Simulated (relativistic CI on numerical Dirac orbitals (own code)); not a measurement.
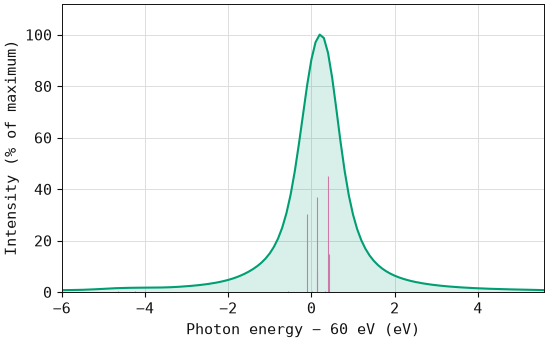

M₂,₃ X-ray absorption of Fe³⁺, [Ar] 3d⁵, in a field of Td symmetry with 10Dq = −4,150 cm⁻¹. Sticks are the strongest transitions, on a scale of their own. Multiplet model: relativistic Dirac–Coulomb–Breit theory, one configuration a step, Slater integrals scaled by 0.9, 80 K, Voigt broadening (Lorentzian 0.8 eV, Gaussian 0.3 eV full widths), computed with a radial Dirac CI code.

What does the spectrum show?

Answer. The main maxima lie at 60.2 eV (100), heights in % of the largest; the centroid is at 60.2 eV. The ground state has S = 2.50.

Known limits: free-ion energies, so absolute edge positions are off by a few eV from solids; core and valence shell share one n, so the strongest features autoionise and are far broader and can lie several eV off in experiment.
